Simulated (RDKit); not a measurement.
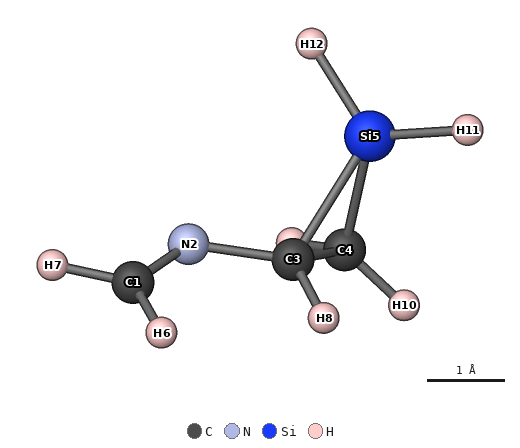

Fig. 1: The input geometry (ball-and-stick view, seen at a tilt; atoms are numbered from 1 in the order of the input). Bond lengths as drawn: C–C 1.53 Å, C–H 1.08 to 1.10 Å, C–N 1.26 to 1.38 Å, C–Si 1.87 to 1.92 Å and H–Si 1.45 Å.

**Single-point calculation of C$_{3}$H$_{7}$NSi**

- system: C$_{3}$H$_{7}$NSi
- method: UFF (RDKit 2026.09.1)

The geometry comes from this level: GFN2-xTB.

### Input (job.py)
```python
# UFF energy with RDKit
import json
import numpy as np
from rdkit import Chem
from rdkit.Chem import AllChem

mol = Chem.MolFromMolFile("mol.sdf", removeHs=False)
symbols = [a.GetSymbol() for a in mol.GetAtoms()]
start = mol.GetConformer().GetPositions().copy()

ff = AllChem.UFFGetMoleculeForceField(mol)
e = ff.CalcEnergy()
g = np.array(ff.CalcGrad()).reshape(-1, 3)
print(f"UFF energy {e:.5f} kcal/mol, gradient norm {np.linalg.norm(g):.4f} kcal/mol/angstrom")
json.dump(dict(symbols=symbols, start=start.tolist(), energy=e, gradient=g.tolist()), open("results.json", "w"))
```

### File mol.sdf
```

     RDKit          3D

 12 12  0  0  0  0  0  0  0  0999 V2000
   -0.3184    1.7358    1.4007 C   0  0  0  0  0  0  0  0  0  0  0  0
    0.0806    1.1289    0.3712 N   0  0  0  0  0  0  0  0  0  0  0  0
   -0.3657   -0.1431    0.0614 C   0  0  1  0  0  0  0  0  0  0  0  0
   -0.3051   -0.5318   -1.4203 C   0  0  0  0  0  0  0  0  0  0  0  0
    1.0487   -1.3529   -0.4227 Si  0  0  0  0  0  4  0  0  0  0  0  0
   -1.0652    1.3370    2.0972 H   0  0  0  0  0  0  0  0  0  0  0  0
    0.0982    2.7058    1.6224 H   0  0  0  0  0  0  0  0  0  0  0  0
   -1.2187   -0.5234    0.6336 H   0  0  0  0  0  0  0  0  0  0  0  0
   -0.0559    0.2867   -2.0805 H   0  0  0  0  0  0  0  0  0  0  0  0
   -1.1511   -1.1019   -1.7782 H   0  0  0  0  0  0  0  0  0  0  0  0
    0.8657   -2.7372   -0.0230 H   0  0  0  0  0  0  0  0  0  0  0  0
    2.3869   -0.8038   -0.4618 H   0  0  0  0  0  0  0  0  0  0  0  0
  2  1  2  0
  3  2  1  0
  4  3  1  0
  5  4  1  0
  5  3  1  0
  6  1  1  0
  7  1  1  0
  3  8  1  1
  9  4  1  0
 10  4  1  0
 11  5  1  0
 12  5  1  0
M  END
$$$$
```

Launched with:
```bash
python job.py
```

### The program's output
```
UFF energy 201.21870 kcal/mol, gradient norm 136.5284 kcal/mol/angstrom
```

### Key numbers

```json
{"quantity": "outcome", "value": "converged"}
{"quantity": "total energy", "value": "0.320662 hartree"}
{"quantity": "largest force", "value": "4.234 eV/Å"}
{"quantity": "hardware", "value": "1 thread of Intel Xeon (Sapphire Rapids), 64 GiB of memory available, shared host"}
{"quantity": "peak memory", "value": "0.073 GiB"}
```

Timing: the RDKit run behind this (12 atoms in its input) took 0.16 s on one thread of Intel Xeon Platinum 8488C (Sapphire Rapids). The machine was shared with other jobs.
